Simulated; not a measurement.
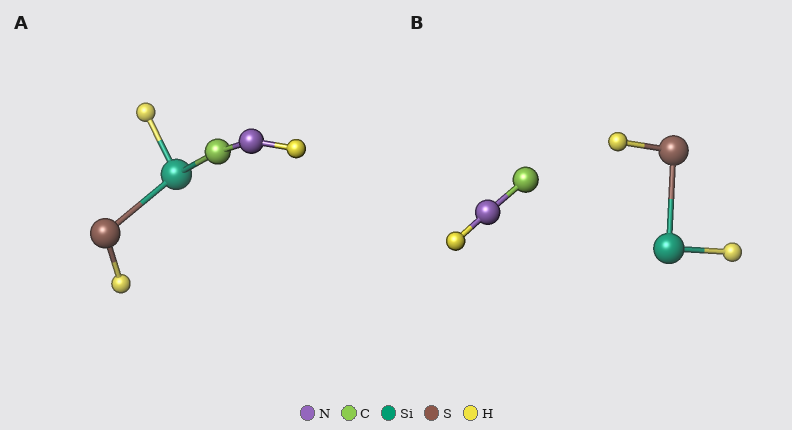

2 stationary structures of one formula. Geometries: PBE0-D4/def2-TZVP. Electronic energies: RHF-CCSD(T) (frozen core)/def2-TZVPP, without zero-point energy. No frequency run is at hand to confirm each as a minimum. Each is one conformer, not always the lowest.

### Which is lowest in energy, and by how much?

A is lowest (C1); B lies 12.0 kcal/mol above it.

Give E(B) − E(A) in kcal/mol at these levels too: PBE-D4/def2-TZVPP; ωB97M-V/def2-TZVPP; B3LYP-D4/def2-TZVPP; PBE0-D4/def2-TZVPP; r2SCAN-D4/def2-TZVPP; RHF-CCSD(T) (frozen core)/def2-TZVPP.

```json
{"level": "PBE-D4/def2-TZVPP", "E(B) − E(A) (kcal/mol)": "+23.9"}
{"level": "ωB97M-V/def2-TZVPP", "E(B) − E(A) (kcal/mol)": "+12.2"}
{"level": "B3LYP-D4/def2-TZVPP", "E(B) − E(A) (kcal/mol)": "+17.2"}
{"level": "PBE0-D4/def2-TZVPP", "E(B) − E(A) (kcal/mol)": "+20.9"}
{"level": "r2SCAN-D4/def2-TZVPP", "E(B) − E(A) (kcal/mol)": "+24.2"}
{"level": "RHF-CCSD(T) (frozen core)/def2-TZVPP", "E(B) − E(A) (kcal/mol)": "+12.0"}
```

Run times: 12 timed runs behind this (inputs of 7 atoms) needed 1.8 to 45 s of wall time each (median 3.2 s), on 2 threads of Arm Neoverse V1. The hosts were shared with other jobs. The program was a development build.
